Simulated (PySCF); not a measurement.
## C$_{4}$H$_{8}$O$_{2}$: a changed input and its effect

System: C$_{4}$H$_{8}$O$_{2}$ (ethoxyacetaldehyde), SMILES CCOCC=O.
Method of run 1: GIAO PBE0/pcSseg-1 NMR shielding, non-relativistic, IEF-PCM chloroform (PySCF 2.14.0).

The geometry comes from this level: PBE0-D3(BJ)/def2-SVP. Text and figures count atoms from 1; the logs count them from 0 in places.

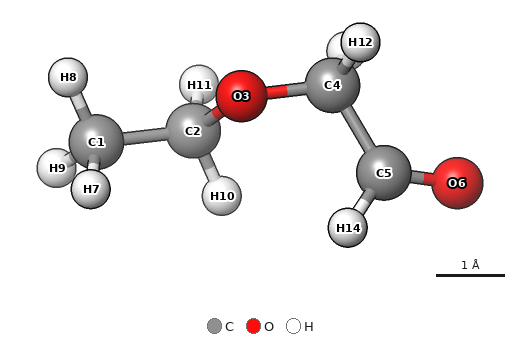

The structure (ball-and-stick view, seen on its broad side; atoms are numbered from 1 in the order of the input). Bond lengths as drawn: C–C 1.51 to 1.52 Å, C–H 1.10 to 1.12 Å and C–O 1.20 to 1.41 Å.

**The input, run 1**
```
{"job": {"kind": "nmr", "xc": "PBE0", "basis": "pcSseg-1", "solvent": "chloroform", "pop": true}, "charge": 0, "multiplicity": 1}
C      1.891666    -0.808010     0.741244
C      0.492165    -0.249389     0.693501
O      0.360844     0.553096    -0.454346
C     -0.909347     1.091909    -0.613563
C     -1.914201     0.086653    -1.138404
O     -3.103944     0.228502    -1.080954
H      2.091203    -1.426806    -0.145926
H      2.628884     0.007963     0.761684
H      2.030718    -1.428147     1.638743
H     -0.252534    -1.072396     0.682010
H      0.278419     0.353794     1.599676
H     -0.841203     1.895234    -1.369066
H     -1.310430     1.552584     0.311493
H     -1.438717    -0.804755    -1.631819
```

The first line tells a small driver script what to run in PySCF; the rest is the geometry in Å.

Launched with:
```bash
OMP_NUM_THREADS=1 python <driver script> task.json out
```

Hardware: 1 CPU thread, shared host.

**Output (run 1)**
```
coarse grid: 11480 points
cycle   1  E = -307.0810648298  dE =  7.337e-01  |g| = 8.671e-01  |ddm| = 3.121e+00
cycle   2  E = -306.7510609330  dE =  3.300e-01  |g| = 1.585e+00  |ddm| = 1.722e+00
cycle   3  E = -307.2184217720  dE = -4.674e-01  |g| = 1.547e-01  |ddm| = 1.225e+00
cycle   4  E = -307.2225189473  dE = -4.097e-03  |g| = 7.258e-02  |ddm| = 1.581e-01
cycle   5  E = -307.2233944612  dE = -8.755e-04  |g| = 1.660e-02  |ddm| = 5.638e-02
cycle   6  E = -307.2234473793  dE = -5.292e-05  |g| = 4.221e-03  |ddm| = 1.290e-02
cycle   7  E = -307.2234508015  dE = -3.422e-06  |g| = 9.060e-04  |ddm| = 2.945e-03
final grid: 110224 points
cycle   8  E = -307.2806838589  dE = -1.141e-05  |g| = 1.437e-02  |ddm| = 2.086e-02
cycle   9  E = -307.2806159971  dE =  6.786e-05  |g| = 2.422e-02  |ddm| = 2.188e-02
cycle  10  E = -307.2807211360  dE = -1.051e-04  |g| = 2.561e-03  |ddm| = 1.448e-02
cycle  11  E = -307.2807224065  dE = -1.271e-06  |g| = 2.905e-04  |ddm| = 1.597e-03
cycle  12  E = -307.2807224190  dE = -1.247e-08  |g| = 1.327e-04  |ddm| = 3.311e-04
cycle  13  E = -307.2807224225  dE = -3.532e-09  |g| = 1.551e-05  |ddm| = 1.170e-04
cycle  14  E = -307.2807224226  dE = -4.854e-11  |g| = 6.154e-06  |ddm| = 1.710e-05
converged SCF energy = -307.2807224226

GIAO shielding tensors (ppm)
atom      isotropic    diamagn.    paramagn.     s11        s22        s33       span
  0 C      167.537     246.770     -79.233    152.840    165.475    184.295     31.455
  1 C      115.304     247.544    -132.240     80.777    101.611    163.523     82.746
  2 O      300.478     398.653     -98.174    282.121    290.476    328.838     46.716
  3 C      105.412     247.147    -141.735     87.129     95.314    133.794     46.666
  4 C      -34.682     251.664    -286.346   -121.361    -59.041     76.357    197.718
  5 O     -345.162     395.559    -740.721   -980.624   -427.365    372.502   1353.126
  6 H       29.788      29.292       0.496     26.040     27.959     35.366      9.326
  7 H       29.816      28.690       1.126     26.215     27.872     35.362      9.147
  8 H       30.104      27.730       2.374     26.300     27.255     36.758     10.459
  9 H       27.786      32.044      -4.258     23.688     27.472     32.199      8.511
 10 H       27.970      31.171      -3.200     24.053     27.535     32.323      8.270
 11 H       27.085      27.793      -0.709     22.953     26.077     32.223      9.270
 12 H       27.665      29.996      -2.331     24.418     26.576     31.999      7.581
 13 H       21.185      28.840      -7.655     17.960     20.881     24.715      6.755
```

For run 2 the input was changed thus:
```diff
-"solvent": "chloroform"
-"pop": true
+"solvent": "dimethylsulfoxide"
+"pop": false
```

Predict how the results change.

The total energy of run 2 is 1.6 kcal/mol lower: the change of the electrostatic solvation energy at this fixed geometry, without cavity or dispersion terms. The dipole moment goes from 2.54 to 2.63 D. Of all shieldings, the largest change is that of O6, by +14.8 ppm. The number of SCF iterations is the same.

**Output (run 2)**
```
coarse grid: 11480 points
cycle   1  E = -307.0870578262  dE =  7.278e-01  |g| = 8.604e-01  |ddm| = 3.121e+00
cycle   2  E = -306.7814427144  dE =  3.056e-01  |g| = 1.543e+00  |ddm| = 1.636e+00
cycle   3  E = -307.2215684321  dE = -4.401e-01  |g| = 1.462e-01  |ddm| = 1.153e+00
cycle   4  E = -307.2252475094  dE = -3.679e-03  |g| = 6.766e-02  |ddm| = 1.449e-01
cycle   5  E = -307.2260083221  dE = -7.608e-04  |g| = 1.570e-02  |ddm| = 5.195e-02
cycle   6  E = -307.2260550792  dE = -4.676e-05  |g| = 3.972e-03  |ddm| = 1.216e-02
cycle   7  E = -307.2260581100  dE = -3.031e-06  |g| = 8.329e-04  |ddm| = 2.734e-03
final grid: 110224 points
cycle   8  E = -307.2832815632  dE = -1.217e-05  |g| = 1.420e-02  |ddm| = 2.075e-02
cycle   9  E = -307.2832187134  dE =  6.285e-05  |g| = 2.358e-02  |ddm| = 2.124e-02
cycle  10  E = -307.2833180751  dE = -9.936e-05  |g| = 2.400e-03  |ddm| = 1.385e-02
cycle  11  E = -307.2833191948  dE = -1.120e-06  |g| = 2.776e-04  |ddm| = 1.485e-03
cycle  12  E = -307.2833192059  dE = -1.110e-08  |g| = 1.311e-04  |ddm| = 3.130e-04
cycle  13  E = -307.2833192093  dE = -3.413e-09  |g| = 1.464e-05  |ddm| = 1.126e-04
cycle  14  E = -307.2833192094  dE = -4.115e-11  |g| = 5.853e-06  |ddm| = 1.580e-05
converged SCF energy = -307.2833192094

GIAO shielding tensors (ppm)
atom      isotropic    diamagn.    paramagn.     s11        s22        s33       span
  0 C      167.684     246.996     -79.312    152.949    165.531    184.571     31.622
  1 C      115.346     247.560    -132.215     80.746    101.451    163.840     83.094
  2 O      301.693     398.965     -97.272    282.980    291.525    330.574     47.594
  3 C      105.320     247.161    -141.841     87.352     95.276    133.331     45.979
  4 C      -36.688     251.667    -288.355   -122.999    -64.012     76.948    199.947
  5 O     -330.324     396.077    -726.402   -951.481   -413.463    373.972   1325.452
  6 H       29.815      29.361       0.454     26.074     27.980     35.391      9.317
  7 H       29.862      28.765       1.097     26.267     27.914     35.405      9.138
  8 H       30.039      27.700       2.339     26.220     27.169     36.728     10.508
  9 H       27.732      31.996      -4.264     23.611     27.427     32.156      8.545
 10 H       27.913      31.140      -3.227     23.960     27.486     32.291      8.330
 11 H       27.024      27.678      -0.655     22.864     26.025     32.182      9.318
 12 H       27.594      29.919      -2.325     24.308     26.543     31.930      7.622
 13 H       21.165      28.785      -7.621     17.904     20.825     24.765      6.861
```

**The two runs side by side**

```csv
quantity,run 1,run 2
outcome,converged,converged
total energy (hartree),−307.280722,−307.283319
HOMO (eV),−7.23,−7.22
LUMO (eV),−0.87,−0.85
dipole moment (D),2.54,2.63
shielding of C1 (ppm),167.5,167.7
shielding of O3 (ppm),300.5,301.7
shielding of C4 (ppm),105.4,105.3
shielding of C5 (ppm),−34.7,−36.7
shielding of O6 (ppm),−345.2,−330.3
shielding of H9 (ppm),30.1,30.0
shielding of H13 (ppm),27.7,27.6
SCF iterations,14,14
basis functions,142,142
wall time (shared host),13 s,11 s
```

Hardware used for the timed runs behind this: one thread of Intel Xeon at 2.6 GHz. The machines were shared with other jobs.
